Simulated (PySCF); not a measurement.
**Single-point calculation of KNa (charge −1)**

KNa (Sodium Potassium), charge −1, multiplicity 2, computed with HF/3-21G, UHF (PySCF 2.14.0).

The geometry is that of the parent species in another charge or spin state. The geometry comes from this level: GFN2-xTB.

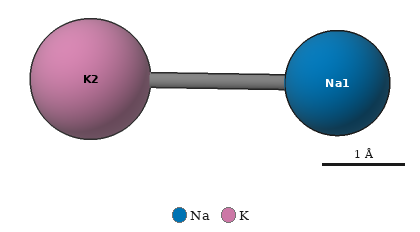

The input geometry (ball-and-stick view, seen on its broad side; atoms are numbered from 1 in the order of the input). Sticks mark near contacts.

### Input file (job.py)
```python
from pyscf import gto, scf

mol = gto.M(
    atom='start.xyz',
    basis='3-21g',
    verbose=3,
    charge=-1,
    spin=1,
    max_memory=1860,
)

mf = scf.UHF(mol)
mf.conv_tol = 1e-10
mf.kernel()
if not mf.converged:
    mf = mf.newton().run(mf.mo_coeff, mf.mo_occ)

e_tot = mf.e_tot
print('E = %.10f Eh' % e_tot)
```

### File start.xyz
```
2
KNa
Na     0.000000     0.000000     0.000000
K      0.000000     0.000000     3.047590
```

Run as:
```bash
OMP_NUM_THREADS=1 python job.py
```

### Output
```
WARN: HOMO -0.0217038910114226 >= LUMO -0.0217038910114226

converged SCF energy = -757.004118789892  <S^2> = 0.96714769  2S+1 = 2.2064883
E = -757.0041187899 Eh
```

### Key numbers

```csv
quantity,value
outcome,converged
total energy,−757.004119 hartree
basis functions,30
⟨S²⟩,0.967
hardware,"1 thread of Arm Neoverse V1, 24 GiB of memory available, shared host"
wall time,0.93 s
peak memory,0.1 GiB
```

### Notes

Further notes kept with the run: dipole of an ion depends on the origin; spin contamination. ⟨S²⟩ is 0.97 against 0.75 for a pure state: the solution is spin-contaminated.
